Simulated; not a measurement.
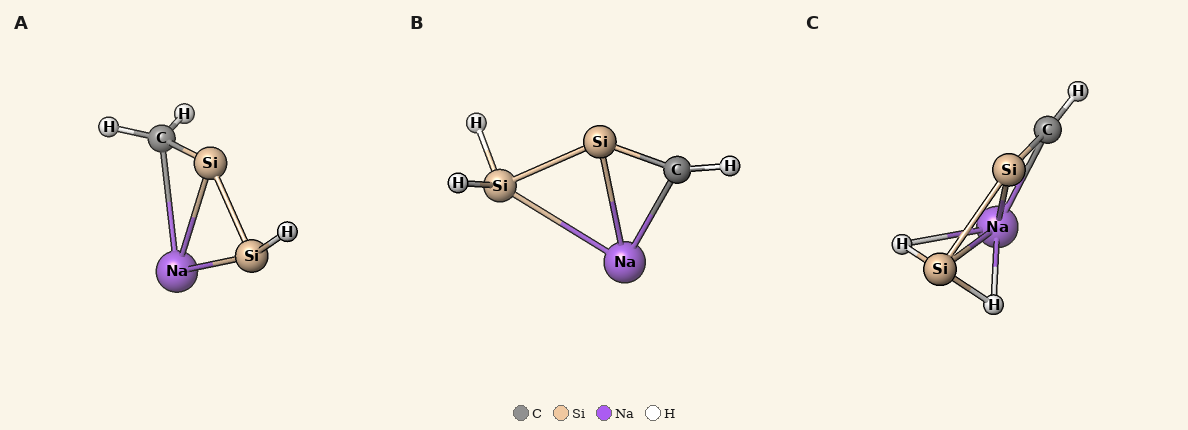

3 stationary structures of one formula. Geometries: PBE0-D4/def2-TZVP. Electronic energies: ωB97M-V/def2-TZVPP, without zero-point energy. No frequency run is at hand to confirm each as a minimum. Each is one conformer, not always the lowest.

Rank them by energy, lowest first.

A is lowest (Cs); B lies 41.2 kJ/mol above it (Cs), C lies 51.8 kJ/mol above it (Cs).

Cost: 3 timed runs behind this (wB97M-V/def2-TZVPP; inputs of 7 atoms) took 12 to 14 s of wall time each, on 2 threads of Arm Neoverse V2. The hosts were shared, and the program was a development build.
